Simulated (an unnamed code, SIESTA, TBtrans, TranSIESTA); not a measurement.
# Green-function transport: In chain with one bond drawn out by 0.5 Å

Which level of theory is enough for the transmission of In chain with one bond drawn out by 0.5 Å? The current runs along the third cell vector; the first and last atoms are layers of the leads.

Program: SIESTA 5.4.2, TranSIESTA 5.4.2, TBtrans 5.4.2 and the unnamed code. Level of theory: PBE, numerical atomic orbitals (DZP), PseudoDojo norm-conserving files converted to PSML; other levels are named step by step, in the first sound run; inputs show where later runs differ. Results are calculated unless marked as measured.

## 1. Starting point

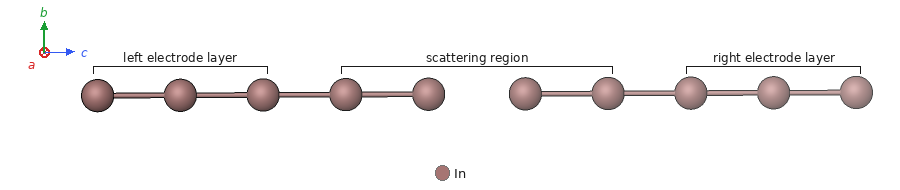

The cell as given, from the side, with the c axis across the page (indium brown).

The cell holds 10 atoms: 10 In. Its edges and angles: a = 9.000 Å, b = 9.000 Å, c = 30.000 Å, α = 90.0°, β = 90.0°, γ = 90.0°. Regions: left electrode layer, 3 atoms (3 In); scattering region, 4 atoms (4 In); right electrode layer, 3 atoms (3 In). Vacuum lies along a and b. The structure's axis is c.

As a file:

```xyz
10
Lattice="9.0000 0.0000 0.0000 0.0000 9.0000 0.0000 0.0000 0.0000 30.0000" Properties=species:S:1:pos:R:3
In    4.5000    4.5000    1.4750
In    4.5000    4.5000    4.4250
In    4.5000    4.5000    7.3750
In    4.5000    4.5000   10.3250
In    4.5000    4.5000   13.2750
In    4.5000    4.5000   16.7250
In    4.5000    4.5000   19.6750
In    4.5000    4.5000   22.6250
In    4.5000    4.5000   25.5750
In    4.5000    4.5000   28.5250
```

## 2. One principal layer of the lead

The half-infinite leads enter through self-energies, which come from the Hamiltonian of one bulk principal layer. This run also gives the lead's Fermi level, to which the junction is matched.

The input, ELEC.fdf:

```
SystemLabel ELEC
NumberOfAtoms 3
NumberOfSpecies 1
%block ChemicalSpeciesLabel
  1 49 In
%endblock ChemicalSpeciesLabel
LatticeConstant 1.0 Ang
%block LatticeVectors
  9.000000 0.000000 0.000000
  0.000000 9.000000 0.000000
  0.000000 0.000000 8.850000
%endblock LatticeVectors
AtomicCoordinatesFormat Ang
%block AtomicCoordinatesAndAtomicSpecies
  4.500000 4.500000 1.475000 1
  4.500000 4.500000 4.425000 1
  4.500000 4.500000 7.375000 1
%endblock AtomicCoordinatesAndAtomicSpecies
XC.Functional GGA
XC.Authors PBE
PAO.BasisSize DZP
PAO.EnergyShift 0.01 Ry
PAO.SplitNorm 0.15
Mesh.Cutoff 250 Ry
ElectronicTemperature 300 K
Spin non-polarized
MaxSCFIterations 200
SCF.MustConverge true
SCF.DM.Tolerance 0.0001
SCF.H.Tolerance 0.001 eV
SCF.Mixer.Method Pulay
SCF.Mixer.Weight 0.1
SCF.Mixer.History 10
WriteMullikenPop 1
%block kgrid.MonkhorstPack
  1 0 0 0.0
  0 1 0 0.0
  0 0 34 0.0
%endblock kgrid.MonkhorstPack
Diag.ParallelOverK true
TS.HS.Save true
TS.DE.Save true
```

On the command line:

```bash
> OMP_NUM_THREADS=1 mpirun -n 2 siesta ELEC.fdf > dzp.lead.out
```

The program printed:

```text
[set-up: chosen lines alone; mixer, timer, moment and ruler lines and repeats of a warning are left out throughout]
                           *  WELCOME TO SIESTA  *
reinit: Reading from file ELEC.fdf
reinit: System Label: ELEC
Semicore shell(s) with 10 electrons included in the valence for In
%block PAO.Basis                 # Define Basis set
# WARNING: This information might be incomplete!
In                    4                    # Species label, number of l-shells
 n=5   0   2                         # n, l, Nzeta
   6.130      4.466
   1.000      1.000
 n=5   1   2                         # n, l, Nzeta
   8.345      6.217
   1.000      1.000
 n=4   2   1                         # n, l, Nzeta
   3.597
   1.000
 n=5   2   1                         # n, l, Nzeta
   8.345
   1.000
%endblock PAO.Basis
siesta: System type = chain
initatomlists: Number of atoms, orbitals, and projectors:      3    54    54
redata: Spin configuration                          = none
redata: Mesh Cutoff                                 =   250.0000 Ry
redata: Max. number of SCF Iter                     =      200
Total number of electrons:    39.000000
siesta: k-grid: Number of k-points = 18
Attempting to read DM from file... Failed...
InitMesh: MESH = 90 x 90 x 90 = 729000
InitMesh: Mesh cutoff (required, used) =   250.000   276.377 Ry
[...]
iscf     Eharris(eV)        E_KS(eV)     FreeEng(eV)     dDmax    Ef(eV) dHmax(eV)
   scf:    1    -5420.057316    -5417.479742    -5417.495889  1.005322 -2.890568  2.752802
   scf:    2    -5417.592046    -5417.536656    -5417.553728  0.013299 -2.950354  2.347278
   scf:    3    -5417.794392    -5417.682899    -5417.699506  0.066799 -3.266799  0.216751
   scf:    4    -5417.681399    -5417.682838    -5417.699871  0.013724 -3.313941  0.290485
   scf:    5    -5417.687239    -5417.685284    -5417.701737  0.008960 -3.247076  0.004113
   scf:    6    -5417.685169    -5417.685230    -5417.701706  0.001023 -3.253702  0.038081
   scf:    7    -5417.685343    -5417.685291    -5417.701737  0.001127 -3.246104  0.000205
   scf:    8    -5417.685290    -5417.685290    -5417.701737  0.000012 -3.246141  0.000552
SCF Convergence by DM+H criterion
max |DM_out - DM_in|         :     0.0000121454
max |H_out - H_in|      (eV) :     0.0005522013
SCF cycle converged after 8 iterations
[...]
siesta: E_KS(eV) =            -5417.6853
[...]
Max    0.000000    constrained
[...]
siesta: Final energy (eV):
siesta:  Band Struct. =    -589.608682
siesta:       Kinetic =    3422.247604
siesta:       Hartree =    3425.151926
siesta:         Edftu =       0.000000
siesta:       Eso     =       0.000000
siesta:    Ext. field =       0.000000
siesta:         Exch. =   -1536.921609
siesta:         Corr. =     -95.697169
siesta:     Bulk bias =       0.000000
siesta:   Exch.-corr. =   -1632.618778
siesta:  Ion-electron =   -9922.664738
siesta:       Ion-ion =    -709.801305
siesta:       Ekinion =       0.000000
siesta: D3 dispersion =       0.000000
siesta:         Total =   -5417.685290
siesta:         Fermi =      -3.246141
[...]
WARNING: BASIS_ENTHALPY and BASIS_HARRIS_ENTHALPY files are deprecated. They will be removed in future releases.
[...]
Mulliken Atomic Populations:
Atom #   charge [q] valence [e]  Species
     1     0.000000   13.000000  In
     2     0.000000   13.000000  In
     3    -0.000000   13.000000  In
--------------------
 Total     0.000000
[...]
Job completed
Job completed
```

Run time: 5.9 s. Hardware: 2 MPI ranks of Arm Neoverse V2, shared host; peak memory 0.45 GiB.

Numbers from this step:

* free energy: -5417.7017 eV
* Fermi energy: -3.246 eV
* orbitals: 54
* largest coupling past the next principal layer: 0 eV

SIESTA lists orbital radii in bohr. The longest on the lead's atoms, 8.35 bohr, is 4.42 Å, so two such orbitals overlap up to 8.83 Å; the nearest atoms of layers two apart are 11.80 Å apart. The projectors of the pseudopotentials let the Hamiltonian reach a little farther than the overlap.

The open system couples each principal layer to its neighbours alone. The stored Hamiltonian has no element past the next layer.

## 3. Self-consistent junction, 0 V, case PBE, DZP

This step: PBE, numerical atomic orbitals (DZP), PseudoDojo norm-conserving files converted to PSML; open system by non-equilibrium Green functions (TranSIESTA 5.4.2).

Now the junction itself. A periodic cycle gives a start, then the density is found from Green functions with open boundaries, summed on a complex contour that starts below the deepest valence shell.

The input, DEV.fdf:

```
SystemLabel DEV
NumberOfAtoms 10
NumberOfSpecies 1
%block ChemicalSpeciesLabel
  1 49 In
%endblock ChemicalSpeciesLabel
LatticeConstant 1.0 Ang
%block LatticeVectors
  9.000000 0.000000 0.000000
  0.000000 9.000000 0.000000
  0.000000 0.000000 30.000000
%endblock LatticeVectors
AtomicCoordinatesFormat Ang
%block AtomicCoordinatesAndAtomicSpecies
  4.500000 4.500000 1.475000 1
  4.500000 4.500000 4.425000 1
  4.500000 4.500000 7.375000 1
  4.500000 4.500000 10.325000 1
  4.500000 4.500000 13.275000 1
  4.500000 4.500000 16.725000 1
  4.500000 4.500000 19.675000 1
  4.500000 4.500000 22.625000 1
  4.500000 4.500000 25.575000 1
  4.500000 4.500000 28.525000 1
%endblock AtomicCoordinatesAndAtomicSpecies
XC.Functional GGA
XC.Authors PBE
PAO.BasisSize DZP
PAO.EnergyShift 0.01 Ry
PAO.SplitNorm 0.15
Mesh.Cutoff 250 Ry
ElectronicTemperature 300 K
Spin non-polarized
MaxSCFIterations 200
SCF.MustConverge true
SCF.DM.Tolerance 0.002
SCF.H.Tolerance 0.03 eV
TS.SCF.DM.Tolerance 0.0001
TS.SCF.H.Tolerance 2.205e-04 Ry
SCF.Mixer.Method Pulay
SCF.Mixer.Weight 0.1
SCF.Mixer.History 10
WriteMullikenPop 1
%block kgrid.MonkhorstPack
  1 0 0 0.0
  0 1 0 0.0
  0 0 5 0.0
%endblock kgrid.MonkhorstPack
%block TS.Elecs
  Left
  Right
%endblock TS.Elecs
%block TS.Elec.Left
  HS ELEC.TSHS
  DM-init bulk
  chemical-potential Left
  semi-inf-direction -A3
  electrode-position 1
  bulk true
  Eta 0.0001 eV
  Out-of-core true
  tbt.Out-of-core false
%endblock TS.Elec.Left
%block TS.Elec.Right
  HS ELEC.TSHS
  DM-init bulk
  chemical-potential Right
  semi-inf-direction +A3
  electrode-position end -1
  bulk true
  Eta 0.0001 eV
  Out-of-core true
  tbt.Out-of-core false
%endblock TS.Elec.Right
%block TS.ChemPots
  Left
  Right
%endblock TS.ChemPots
%block TS.ChemPot.Left
  mu V/2
  contour.eq
    begin
      C-Left
      T-Left
    end
%endblock TS.ChemPot.Left
%block TS.Contour.C-Left
  part circle
  from -40.0 eV + V/2 to -10 kT + V/2
  points 25
  method g-legendre
%endblock TS.Contour.C-Left
%block TS.Contour.T-Left
  part tail
  from prev to inf
  points 10
  method g-fermi
%endblock TS.Contour.T-Left
%block TS.ChemPot.Right
  mu -V/2
  contour.eq
    begin
      C-Right
      T-Right
    end
%endblock TS.ChemPot.Right
%block TS.Contour.C-Right
  part circle
  from -40.0 eV - V/2 to -10 kT - V/2
  points 25
  method g-legendre
%endblock TS.Contour.C-Right
%block TS.Contour.T-Right
  part tail
  from prev to inf
  points 10
  method g-fermi
%endblock TS.Contour.T-Right
TS.Elecs.Neglect.Principal true
TS.Contours.Eq.Pole 2.5 eV
%block TS.Contours.nEq
  neq
%endblock TS.Contours.nEq
%block TS.Contour.nEq.neq
  part line
  from -|V|/2 - 5 kT to |V|/2 + 5 kT
  delta 0.02 eV
  method mid-rule
%endblock TS.Contour.nEq.neq
SaveElectrostaticPotential true
DM.UseSaveDM true
SolutionMethod transiesta
TS.Voltage 0 eV
TS.SCF.dQ.Converge false
TS.Contours.nEq.Eta 0.005 eV
```

On the command line:

```bash
> OMP_NUM_THREADS=1 mpirun -n 2 siesta DEV.fdf > dzp.scf0.out
```

The program printed:

```text
[set-up: chosen lines alone; mixer, timer, moment and ruler lines and repeats of a warning are left out throughout]
                           *  WELCOME TO SIESTA  *
reinit: Reading from file DEV.fdf
reinit: System Label: DEV
Semicore shell(s) with 10 electrons included in the valence for In
# WARNING: This information might be incomplete!
siesta: System type = chain
initatomlists: Number of atoms, orbitals, and projectors:     10   180   180
redata: Spin configuration                          = none
redata: Mesh Cutoff                                 =   250.0000 Ry
redata: Max. number of SCF Iter                     =      200
Total number of electrons:   130.000000
siesta: k-grid: Number of k-points = 3
ts: Voltage                                         =    0.0000 Volts
ts: Electronic temperature                          =  300.000000 K
ts: Solution method                                 =    BTD
ts:           >> Electrodes <<
ts: >> Left
ts:   Semi-infinite direction for electrode         = negative wrt. E3
ts:   Chemical shift                                =    0.000000 eV
ts:   Electronic temperature                        =  300.000000 K
ts:   Bulk H, S in electrode region                 =    T
ts: >> Right
ts:   Semi-infinite direction for electrode         = positive wrt. E3
ts:   Chemical shift                                =    0.000000 eV
ts:   Electronic temperature                        =  300.000000 K
ts:   Bulk H, S in electrode region                 =    T
ts:            >> Residual contour <<
ts:    Number of poles                              =   16
ts:          >> Equilibrium contour <<
 Left principal cell is perfect!
 Right principal cell is perfect!
Attempting to read DM, EDM from TSDE file... Failed...
Attempting to read DM from file... Failed...
transiesta: Initialization run using siesta
InitMesh: MESH = 90 x 90 x 288 = 2332800
InitMesh: Mesh cutoff (required, used) =   250.000   254.709 Ry
[...]
iscf     Eharris(eV)        E_KS(eV)     FreeEng(eV)     dDmax    Ef(eV) dHmax(eV)
   scf:    1   -18061.408332   -18056.206071   -18056.257925  1.020744 -2.867613  9.756133
   scf:    2   -17958.038307   -18028.993048   -18029.045034  0.350422 -3.154374 27.024558
   scf:    3   -18046.557181   -18057.329223   -18057.387792  0.279581 -2.884904  7.047096
   scf:    4   -18056.842076   -18057.139479   -18057.197418  0.028343 -2.910723  8.098147
   scf:    5   -18058.175387   -18058.584550   -18058.658219  0.097420 -3.332274  1.534574
   scf:    6   -18058.687653   -18058.638862   -18058.712497  0.006606 -3.329410  1.236450
   scf:    7   -18058.762394   -18058.730551   -18058.804292  0.024302 -3.345253  0.762832
   scf:    8   -18058.196139   -18058.597862   -18058.668321  0.029037 -3.290570  2.254695
   scf:    9   -18058.653241   -18058.740900   -18058.811418  0.027237 -3.328584  0.511732
   scf:   10   -18058.752500   -18058.747234   -18058.817922  0.001959 -3.327254  0.361773
   scf:   11   -18058.755253   -18058.753206   -18058.824153  0.003808 -3.324139  0.083331
   scf:   12   -18058.753332   -18058.753763   -18058.824763  0.002667 -3.322197  0.065123
   scf:   13   -18058.753644   -18058.753827   -18058.824948  0.000918 -3.322879  0.016779
SCF Convergence by DM+H criterion
max |DM_out - DM_in|         :     0.0009182209
max |H_out - H_in|      (eV) :     0.0167788171
SCF cycle converged after 13 iterations
[...]
*  WELCOME TO TRANSIESTA  *
[...]
transiesta: Initializing bulk DM in electrodes.
[...]
transiesta: Charge distribution, target =    130.00000
Total charge                  [Q]  :    129.99120
Device                        [D]  :     51.15255
Left                          [E1] :    38.15979
Left                 / device [C1] :     0.83943
Right                         [E2] :    38.15979
Right                / device [C2] :     0.83943
Other                         [O]  :      0.84021
Excess charge                [dQ]  : -8.79573E-03
ts-q:         D        E1        C1        E2        C2         dQ
ts-q:    51.327    38.160     0.841    38.160     0.841  0.169E+00
[...]
iscf     Eharris(eV)        E_KS(eV)     FreeEng(eV)     dDmax    Ef(eV) dHmax(eV)
ts-scf:    1   -22481.652261   -22481.559096   -22481.559096  0.025616 -3.322879  1.200944
ts-q:    50.100    38.160     0.744    38.160     0.743 -0.125E+01
ts-scf:    2   -22461.849334   -22474.741577   -22474.741577  0.107235 -3.322879  6.670549
ts-q:    51.128    38.160     0.845    38.160     0.845 -0.220E-01
ts-scf:    3   -22486.300868   -22481.149834   -22481.149834  0.086681 -3.322879  0.233856
ts-q:    51.152    38.160     0.844    38.160     0.845  0.295E-03
ts-scf:    4   -22481.265780   -22481.207126   -22481.207126  0.004068 -3.322879  0.063698
ts-q:    51.153    38.160     0.847    38.160     0.843  0.285E-02
ts-scf:    5   -22481.268233   -22481.237889   -22481.237889  0.003531 -3.322879  0.108203
ts-q:    51.153    38.160     0.846    38.160     0.846  0.568E-02
ts-scf:    6   -22481.314140   -22481.276110   -22481.276110  0.003752 -3.322879  0.027044
ts-q:    51.151    38.160     0.847    38.160     0.847  0.492E-02
ts-scf:    7   -22481.288064   -22481.282187   -22481.282187  0.000770 -3.322879  0.023570
ts-q:    51.152    38.160     0.845    38.160     0.845  0.209E-02
ts-scf:    8   -22481.212440   -22481.247568   -22481.247568  0.001644 -3.322879  0.015208
ts-q:    51.151    38.160     0.845    38.160     0.845  0.165E-02
ts-scf:    9   -22481.254293   -22481.250964   -22481.250964  0.000351 -3.322879  0.007005
ts-q:    51.152    38.160     0.846    38.160     0.846  0.356E-02
ts-scf:   10   -22481.275275   -22481.263001   -22481.263001  0.000385 -3.322879  0.001510
ts-q:    51.151    38.160     0.846    38.160     0.846  0.218E-02
ts-scf:   11   -22481.251895   -22481.257538   -22481.257538  0.000133 -3.322879  0.007047
ts-q:    51.152    38.160     0.846    38.160     0.846  0.321E-02
ts-scf:   12   -22481.265169   -22481.261289   -22481.261289  0.000117 -3.322879  0.000232
ts-q:    51.152    38.160     0.846    38.160     0.846  0.300E-02
ts-scf:   13   -22481.259995   -22481.260656   -22481.260656  0.000033 -3.322879  0.001593
SCF Convergence by DM+H criterion
max |DM_out - DM_in|         :     0.0000332647
max |H_out - H_in|      (eV) :     0.0015933001
     Q(TS) - Q(dev)          :     0.0029950592
SCF cycle converged after 13 iterations
[...]
siesta: E_KS(eV) =           -18058.6906
[...]
Max    0.490591    constrained
[...]
Max    0.490591    constrained
[...]
transiesta: Charge distribution, target =    130.00000
Total charge                  [Q]  :    130.00300
Device                        [D]  :     51.15161
Left                          [E1] :    38.15979
Left                 / device [C1] :     0.84580
Right                         [E2] :    38.15979
Right                / device [C2] :     0.84580
Other                         [O]  :      0.84021
Excess charge                [dQ]  :  2.99506E-03
[...]
siesta: Final energy (eV):
siesta:  Band Struct. =   -1978.161342
siesta:       Kinetic =   11408.054070
siesta:       Hartree =   11337.601854
siesta:         Edftu =       0.000000
siesta:       Eso     =       0.000000
siesta:    Ext. field =       0.000000
siesta:         Exch. =   -5122.786412
siesta:         Corr. =    -318.815923
siesta:     Bulk bias =       0.000000
siesta:   Exch.-corr. =   -5441.602335
siesta:  Ion-electron =  -32930.463163
siesta:       Ion-ion =   -2432.281056
siesta:       Ekinion =       0.000000
siesta: D3 dispersion =       0.000000
siesta:         Total =  -18058.690629
ts:         E-dN  =       0.000000
ts:     Band Stru =    -799.906512
ts:       Kinetic =    4566.197123
ts:      Ion-elec =  -30511.176243
ts:         Total =  -22481.260656
siesta:         Fermi =      -3.322879
siesta: Atomic forces (eV/Ang):
siesta:      1    0.000000    0.000000   -0.001243
siesta:      2    0.000000    0.000000    0.006194
siesta:      3   -0.000000    0.000000   -0.019088
siesta:      4    0.000000    0.000000   -0.219308
siesta:      5    0.000000    0.000000    0.490581
siesta:      6    0.000000    0.000000   -0.490591
siesta:      7   -0.000000    0.000000    0.219303
siesta:      8    0.000000    0.000000    0.019090
siesta:      9    0.000000    0.000000   -0.006186
siesta:     10    0.000000    0.000000    0.001249
siesta: ----------------------------------------
siesta:    Tot    0.000000    0.000000    0.000000
[...]
WARNING: BASIS_ENTHALPY and BASIS_HARRIS_ENTHALPY files are deprecated. They will be removed in future releases.
[...]
Mulliken Atomic Populations:
Atom #   charge [q] valence [e]  Species
     1     0.000000   13.000000  In
     2    -0.000089   13.000089  In
     3    -0.002704   13.002704  In
     4    -0.015257   13.015257  In
     5     0.016554   12.983446  In
     6     0.016554   12.983446  In
     7    -0.015259   13.015259  In
     8    -0.002705   13.002705  In
     9    -0.000089   13.000089  In
    10    -0.000000   13.000000  In
--------------------
 Total    -0.002995
[...]
dhscf: Vacuum level (max, mean) =   -0.017606   -0.068569 eV
[...]
Job completed
Job completed
```

Run time: 40 s. Hardware: 2 MPI ranks; peak memory 0.75 GiB.

Numbers from this step:

| Property | Result |
| --- | --- |
| orbitals | 180 |
| excess charge of the open region | 0.003 e |

The open region is not held to a fixed charge; it ends 0.003 electron over neutrality, which is small.

(Continued in part 2 of 4.)

[Logs are printed without paths, hosts, clocks, repeated set-up lines and the standing remarks that a program may print on its own settings, such as how far it seeks lower states.]

[Hosts, paths, dates, database ids (printed as entryN), source tags and the programs' standing remarks are cut or masked in the printed files.]

[The hand estimate by Mott's formula is printed only where it lies within 25 % of the full integral.]
